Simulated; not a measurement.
**GaAs, zinc blende: band edges under a change of volume**

How fast do the gaps move when the cell is scaled evenly?

Calculated with an electronic-structure code, PBEsol, PAW files of the set soft_1, cutoff 600 eV, Fermi–Dirac smearing 0.02 eV, k-mesh 9×9×9, no spin polarisation, no spin-orbit coupling.

Reference cell, relaxed at zero pressure with PBEsol (F-43m): a = 4.0017 Å, b = 4.0017 Å, c = 4.0017 Å, α = 60.00°, β = 60.00°, γ = 60.00°.

```
atom       x       y       z
  As  0.7500  0.7500  0.7500
  Ga  0.0000  0.0000  0.0000
```

At 106 (volume as a share of the relaxed volume) the gap closes or falls to 0.1 eV or less at this level, and those rows are left out.

Levels are read on the k-mesh and along lines from Γ to X = (0.5, 0, 0.5), L = (0.5, 0.5, 0.5), K = (0.375, 0.375, 0.75) and W = (0.5, 0.25, 0.75) in the reciprocal basis of this cell (the letters only name these points), and count from the highest filled level.

```csv
ln(V/V0),gap (eV),direct gap at Γ (eV),lowest empty at L (eV)
−0.0619,0.891,0.891,1.097
−0.0408,0.730,0.730,1.037
0.0000,0.423,0.423,0.922
0.0198,0.278,0.278,0.869
0.0392,0.137,0.137,0.817
```

**Question.** Fit the lowest empty level at L and give it at ln(V/V0) = −0.0202, a row left out above.

A straight line through the 5 rows: the means are −0.00874 for ln(V/V0) and 0.9484 for the level, Σ(Δx)² = 0.007043 and ΣΔxΔy = −0.01954, so the slope is −0.01954/0.007043 = −2.7739 and the intercept 0.9484 − (−2.7739)(−0.00874) = 0.9242.

The slope is the volume deformation potential of this gap, −2.77 eV, as a mean over the range. The line gives 0.980 eV. The run itself gives 0.979 eV, so the estimate misses by 0.001 eV, a rounding's worth.

The gap is direct at Γ in every row. Semilocal functionals give gaps that are too small, and the error differs from valley to valley, so the order of close valleys can be wrong too. Spin-orbit coupling, left out here, splits the valence top by 0.1 eV or more with such elements and lowers the gap.

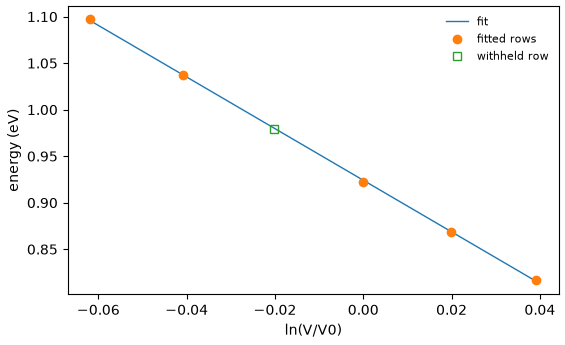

The fitted law, the rows behind it and the withheld row.

Measured cost of this study's runs, whether or not they are used above (PBEsol, GaAs, 2 atoms, k-mesh 9×9×9, cutoff 600 eV), all on 8 threads of Arm Neoverse V2, shared host:

| run | runs | wall time |
| --- | --- | --- |
| cell relaxation | 1 | 2.7 s |
| relaxation of atoms and bands | 6 | 2.1 to 2.9 s each |

[Logs are printed without paths, hosts, clocks, repeated set-up lines and the standing remarks that a program may print on its own settings, such as how far it seeks lower states.]
